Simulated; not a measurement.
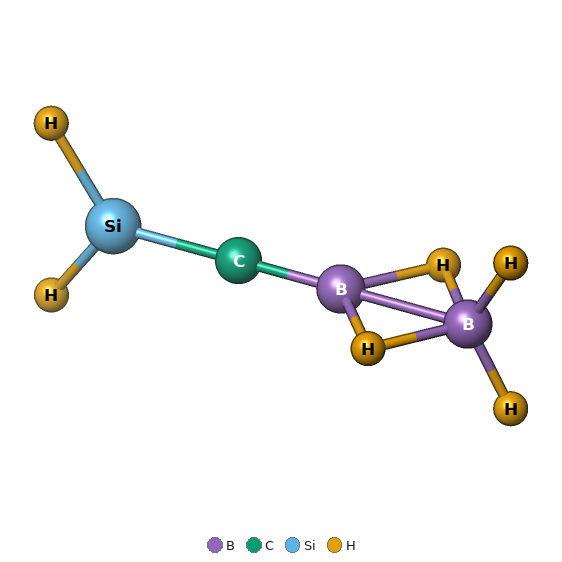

The geometry was computed by an optimisation with PBE0-D4/def2-TZVP. No frequency run is at hand to confirm it as a minimum. Level of theory: RKS PBE0-D4/def2-TZVPP.

What does the calculation give?

The species is CH₆B₂Si.
- HOMO energy (Kohn–Sham orbital): −6.69 eV
- LUMO energy (Kohn–Sham orbital): −2.08 eV
- HOMO–LUMO gap: 4.61 eV
- dispersion correction: −14.4 kJ/mol

Cost: a run of the PBE0-D4/def2-TZVPP calculation behind this (10 atoms in its input) took 5.5 s of wall time on 2 threads of Intel Xeon Platinum 8259CL. The host was shared, and the program was a development build.
